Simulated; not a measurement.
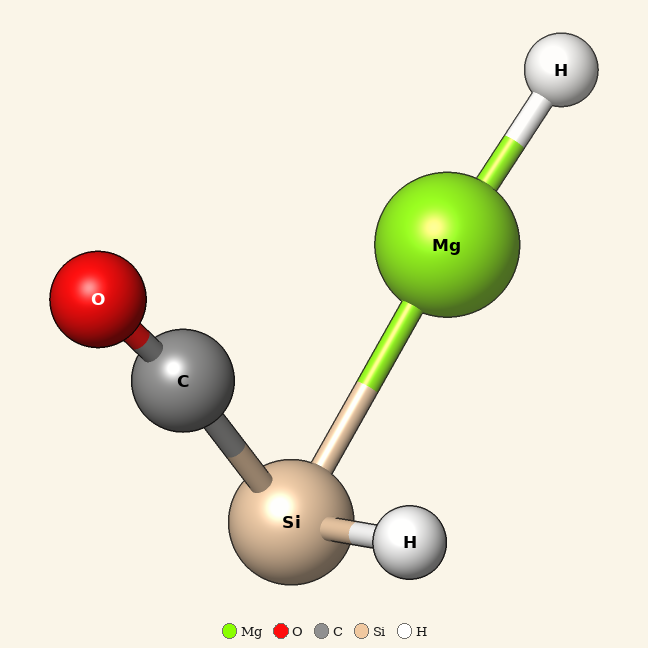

Rendered structure (ball-and-stick style). Every bond is drawn as one stick, whatever its order.

Give the formula.

CH₂MgOSi, 6 atoms: 1 carbon, 2 hydrogen, 1 magnesium, 1 oxygen and 1 silicon.

How many atoms are distinct by symmetry?

6: 1 Mg, 1 O, 1 C, 1 Si, 1 H, 1 H.

The parts below concern this one geometry. Atoms keep their numbers from picture to picture. The computed structure is the end point of a PBE0-D4/def2-TZVP optimisation. No frequency run is at hand to confirm it as a minimum.

**Geometry**

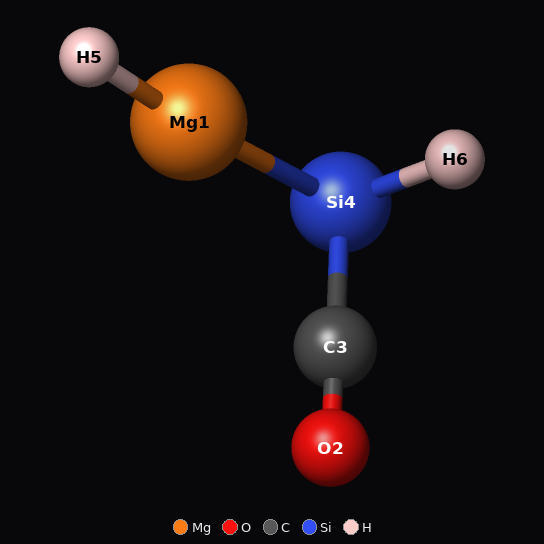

Numbered structure. No frequency run is at hand to confirm it as a minimum.

Give these bond angles: Si4–Mg1–H5, O2–C3–Si4, Mg1–Si4–C3, Mg1–Si4–H6, C3–Si4–H6.

| angle | degrees |
| --- | --- |
| Si4–Mg1–H5 | 175.6 |
| O2–C3–Si4 | 172.3 |
| Mg1–Si4–C3 | 77.4 |
| Mg1–Si4–H6 | 84.4 |
| C3–Si4–H6 | 83.4 |

**Dipole moment**

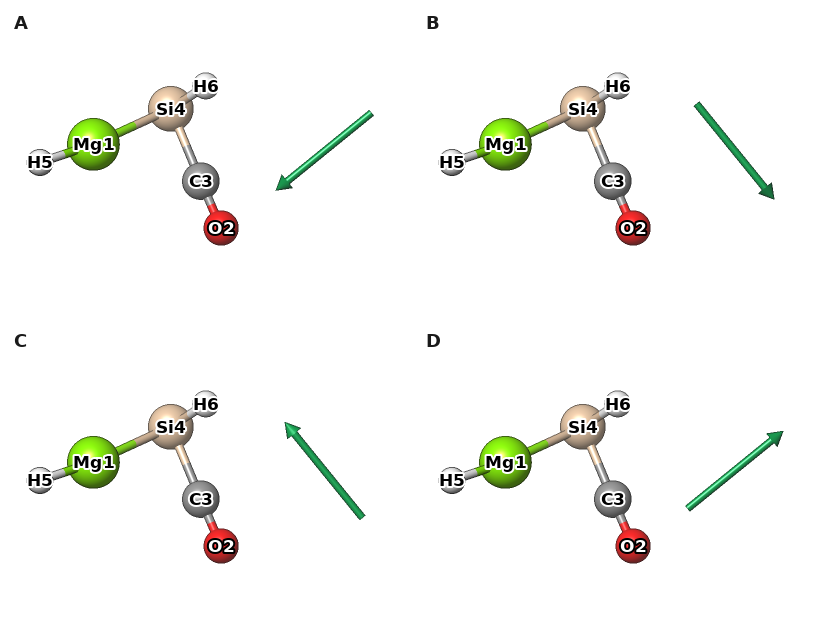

The same molecule four times, each with an arrow. No frequency run is at hand to confirm it as a minimum. Level of theory: RKS PBE0-D4/def2-TZVP.

Which arrow points along the dipole moment, from the negative to the positive end?

C. The dipole moment is 0.77 D; it points from the side of O2 to the side of H5 (the outermost atoms at the two ends).

**Electronic properties**

No frequency run is at hand to confirm it as a minimum. Method: RKS PBE0-D4/def2-TZVPP.

What is the HOMO energy (Kohn–Sham orbital)?

−6.38 eV.

Estimate the HOMO–LUMO gap.

4.84 eV.

**Charges**

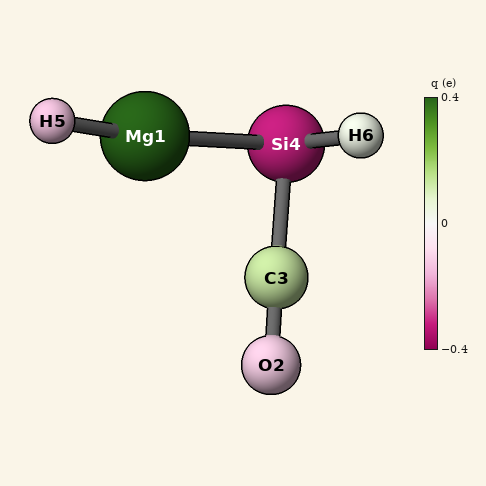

Atoms are coloured by their Mulliken charges. No frequency run is at hand to confirm it as a minimum. Properties computed with RKS PBE0-D4/def2-TZVP.

Which atom carries the highest charge (most positive or least negative)?

Mg1 (0.40 e).

And the lowest?

Si4 (−0.31 e).

List the Mulliken charges.

| atom | value (e) |
| --- | --- |
| Mg1 | 0.40 |
| O2 | −0.11 |
| C3 | 0.13 |
| Si4 | −0.31 |
| H5 | −0.13 |
| H6 | 0.03 |

Mulliken values depend strongly on the basis set and can even reverse the polarity of a bond.

Wall times with 6 atoms in the input: PBE0-D4/def2-TZVPP, 2.2 s; PBE0-D4/def2-TZVP, 20 s. They ran on 2 threads of Arm Neoverse V2. Launch command: `dft run in.yaml --threads 2 --pin off --events-out ev --progress --plain --max-ram 4352MiB`. Each time covers all that its run computed. The hosts were shared with other jobs. The program was a development build.
